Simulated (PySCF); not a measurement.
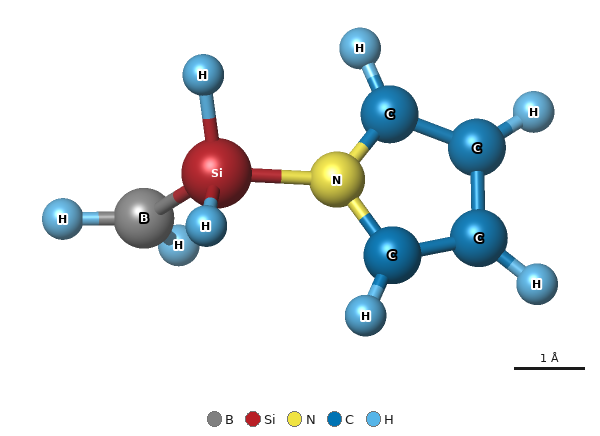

*The structure as given in the input (ball-and-stick view, seen at a tilt).*

**NMR shielding calculation of C4H8BNSi**

System: C4H8BNSi, SMILES B[SiH2]n1cccc1.
Method: GIAO PW91/pcSseg-1 NMR shielding, non-relativistic, gas phase (PySCF 2.14.0).

The geometry comes from this level: GFN2-xTB. Figures and captions count atoms from 1; the log counts them from 0 in places.

### The input
```
{"job": {"kind": "nmr", "xc": "PW91", "basis": "pcSseg-1", "pop": false}, "charge": 0, "multiplicity": 1}
B     -2.636771     0.735706    -0.525814
Si    -1.510068    -0.819882    -0.133215
N      0.185111    -0.375463     0.079225
C      1.113662    -0.233540    -0.914404
C      2.266725     0.273728    -0.396070
C      2.043078     0.463692     0.987112
C      0.765793     0.061750     1.237428
H     -2.198709     1.817808    -0.600584
H     -3.787464     0.617514    -0.696730
H     -1.443503    -1.850656    -1.186454
H     -1.815470    -1.536077     1.119863
H      0.875924    -0.517362    -1.921194
H      3.172650     0.484052    -0.930627
H      2.747611     0.844735     1.700629
H      0.217018     0.041984     2.158921
```

The first line tells a small driver script what to run in PySCF; the rest is the geometry in Å.

Command:
```bash
OMP_NUM_THREADS=1 python <driver script> task.json out
```

### What the program printed
```
coarse grid: 13080 points
cycle   1  E = -525.9932797573  dE =  8.268e-01  |g| = 5.497e-01  |ddm| = 3.670e+00
cycle   2  E = -524.9172438046  dE =  1.076e+00  |g| = 1.563e+00  |ddm| = 2.407e+00
cycle   3  E = -526.0168182406  dE = -1.100e+00  |g| = 4.079e-01  |ddm| = 2.305e+00
cycle   4  E = -526.0754687723  dE = -5.865e-02  |g| = 1.191e-01  |ddm| = 5.516e-01
cycle   5  E = -526.0784338440  dE = -2.965e-03  |g| = 1.054e-01  |ddm| = 2.532e-01
cycle   6  E = -526.0811698595  dE = -2.736e-03  |g| = 3.984e-02  |ddm| = 1.323e-01
cycle   7  E = -526.0815234073  dE = -3.535e-04  |g| = 1.352e-02  |ddm| = 4.074e-02
cycle   8  E = -526.0815647102  dE = -4.130e-05  |g| = 3.030e-03  |ddm| = 1.489e-02
cycle   9  E = -526.0815679089  dE = -3.199e-06  |g| = 5.470e-04  |ddm| = 5.733e-03
final grid: 121936 points
cycle  10  E = -526.1356701405  dE = -3.850e-05  |g| = 9.512e-03  |ddm| = 4.022e-02
cycle  11  E = -526.1356335768  dE =  3.656e-05  |g| = 1.522e-02  |ddm| = 2.637e-02
cycle  12  E = -526.1356938379  dE = -6.026e-05  |g| = 1.946e-03  |ddm| = 1.787e-02
cycle  13  E = -526.1356947504  dE = -9.125e-07  |g| = 6.724e-04  |ddm| = 2.357e-03
cycle  14  E = -526.1356948504  dE = -1.000e-07  |g| = 2.191e-04  |ddm| = 8.531e-04
cycle  15  E = -526.1356948658  dE = -1.532e-08  |g| = 4.155e-05  |ddm| = 3.236e-04
cycle  16  E = -526.1356948663  dE = -5.191e-10  |g| = 1.305e-05  |ddm| = 6.556e-05
```

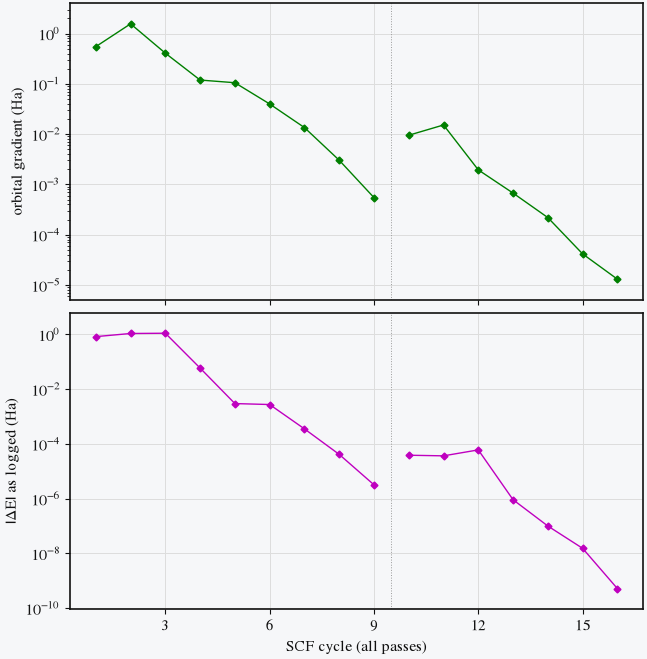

*Convergence of the self-consistent field: orbital gradient and size of the energy change against the SCF cycle. The dotted line marks the change from a coarse to the final integration grid.*

The first 9 cycles use a coarse grid, the final grid takes over at cycle 10, and the field converges after 16 cycles in all.

```
converged SCF energy = -526.1356948663

GIAO shielding tensors (ppm)
atom      isotropic    diamagn.    paramagn.     s11        s22        s33       span
  0 B      -22.621     197.949    -220.570   -142.256    -64.711    139.106    281.362
  1 Si     371.400     882.574    -511.174    307.480    356.779    449.940    142.459
  2 N       90.171     329.444    -239.273      0.215     68.459    201.838    201.623
  3 C       55.246     251.053    -195.807    -25.338     64.500    126.575    151.913
  4 C       64.224     254.495    -190.270    -17.064     55.321    154.417    171.481
  5 C       64.187     254.486    -190.299    -17.122     55.280    154.403    171.525
  6 C       55.261     251.065    -195.804    -25.308     64.512    126.579    151.887
  7 H       21.329      30.258      -8.929      7.362     28.237     28.389     21.027
  8 H       21.116      29.189      -8.073      8.053     26.269     29.026     20.973
  9 H       25.932      29.098      -3.165     21.539     25.728     30.530      8.991
 10 H       25.931      29.097      -3.166     21.538     25.729     30.527      8.990
 11 H       25.041      32.147      -7.107     21.981     25.604     27.538      5.556
 12 H       25.075      31.621      -6.546     23.174     25.776     26.275      3.102
 13 H       25.073      31.622      -6.549     23.173     25.776     26.271      3.098
 14 H       25.039      32.153      -7.114     21.982     25.601     27.534      5.552
```

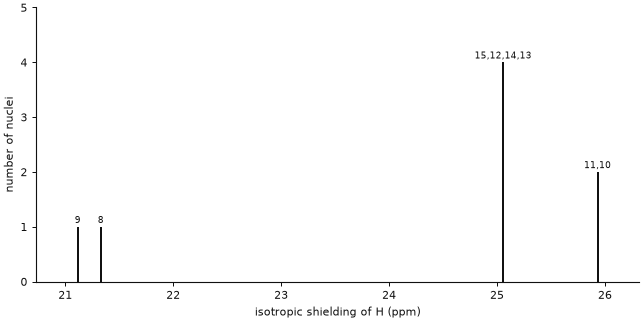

*Isotropic shieldings of the hydrogen nuclei in this fixed geometry, labelled by atom number; shielding grows to the right, so chemical shift grows to the left.*

The least shielded is H9 (21.1 ppm), the most shielded H10 (25.9 ppm).

### Summary

| quantity | value |
| --- | --- |
| outcome | converged |
| total energy | −526.135695 hartree |
| HOMO | −5.20 eV |
| LUMO | −3.85 eV |
| dipole moment | 1.68 D |
| isotropic shielding, B | −22.6 ppm |
| isotropic shielding, Si | 371.4 ppm |
| isotropic shielding, N | 90.2 ppm |
| isotropic shielding, C | 55.2 to 64.2 ppm |
| isotropic shielding, H | 21.1 to 25.9 ppm |
| hardware | 1 CPU thread, shared host |
| wall time | 26 s |
| peak memory | 0.65 GiB |

Settings chosen away from the usual ones: PW91/pcSseg-1.

Hardware: one thread of Intel Xeon Platinum 8488C. The machine was shared with other jobs.
